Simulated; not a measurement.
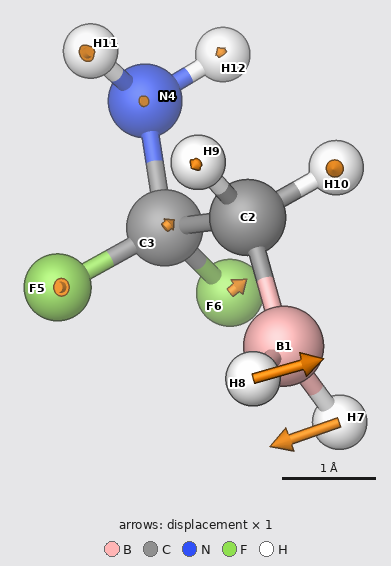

A relaxation of C2H6BF2N (coarse preliminary run). The starting structure is drawn; orange arrows show the displacements, at their true length. The two geometries are superimposed by the best rigid fit.

A ball-and-stick model, seen from a free direction.

The start comes from a force field.

All numbers below come from RKS PBE-D4/def2-SVP.

Input
```yaml
crystal:
  periodic: [false, false, false]
  atoms:
    - {symbol: B, position_ang: [0.326500, 0.280000, -1.843800]}
    - {symbol: C, position_ang: [0.384800, -0.357100, -0.417400]}
    - {symbol: C, position_ang: [-0.514600, 0.366400, 0.614700]}
    - {symbol: N, position_ang: [-0.294100, -0.272000, 1.930800]}
    - {symbol: F, position_ang: [-1.807500, 0.333300, 0.215000]}
    - {symbol: F, position_ang: [-0.079400, 1.701000, 0.748100]}
    - {symbol: H, position_ang: [0.634500, 1.451300, -2.004900]}
    - {symbol: H, position_ang: [-0.082900, -0.281100, -2.783000]}
    - {symbol: H, position_ang: [0.074400, -1.398100, -0.461900]}
    - {symbol: H, position_ang: [1.455500, -0.329500, -0.077600]}
    - {symbol: H, position_ang: [-0.674500, -1.281700, 1.866100]}
    - {symbol: H, position_ang: [0.654300, -0.267600, 2.247700]}
basis:
  gaussian: {orbitals: def2-SVP}
hamiltonian: {xc: pbe, dispersion: d4}
relax: {f_tol: 0.03, max_steps: 200}
```

Run as
```bash
dft run in.yaml --threads 4 --pin off --events-out ev --progress --plain --max-ram 10444MiB
```

Q: Atoms of which element are displaced furthest, and by how much?

A: Hydrogen: up to 0.81 Å, against 0.25 Å for fluorine.

Q: What happened in the run?

A: The largest moves after the best rigid fit, 0.81 Å, are those of H7 and H8. By element the largest moves are H 0.81 Å, F 0.25 Å, C 0.15 Å, N 0.09 Å, B 0.08 Å. Near-neighbour distances that change, for instance: N4–H11 1.081 → 1.026 Å, B1–H8 1.168 → 1.219 Å, C3–N4 1.479 → 1.430 Å, C3–F6 1.410 → 1.376 Å. Bond angles that change, for instance: C2–C3–N4 107.7° → 118.9°, N4–C3–F5 113.2° → 106.9°, C2–B1–H8 123.4° → 118.7°. Among other motions, groups turn about B1–C2 by about 50°. After 12 accepted moves (14 points after the start) the energy has fallen by 45.8 kJ/mol. The largest force component goes from 3.7 to 0.014 eV/Å. The line search rejected the trial steps at points 7, 10 of the run, counted from 0.

Timing: the run behind this (12 atoms in its input) took 14 s (wall time) on 4 threads of AMD EPYC 9R14. The host was shared with other jobs. The program was a development build.
